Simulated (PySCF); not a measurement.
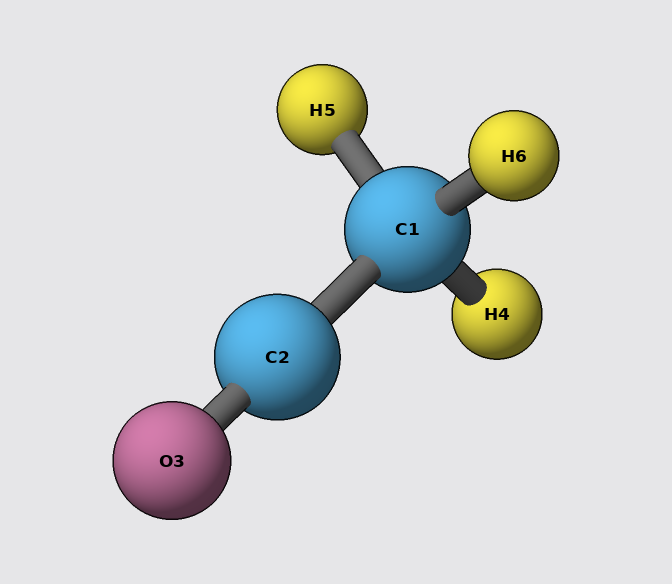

The questions are on isotropic NMR shieldings of the C atoms. The species has charge +1 and is a spin singlet. The computed structure is the end point of a GFN2-xTB optimisation. No frequency run is at hand to confirm it as a minimum. Level of theory: GIAO PBE0/pcSseg-1 NMR shielding, non-relativistic, gas phase (PySCF 2.14.0).

List the isotropic NMR shieldings of the C atoms.

```csv
atom,σ (ppm)
C1,191.1
C2,26.1
```

Run time: the PBE0/pcSseg-1 NMR shielding run behind this (6 atoms in its input) took 8.3 s of wall time on one thread (processor not recorded).
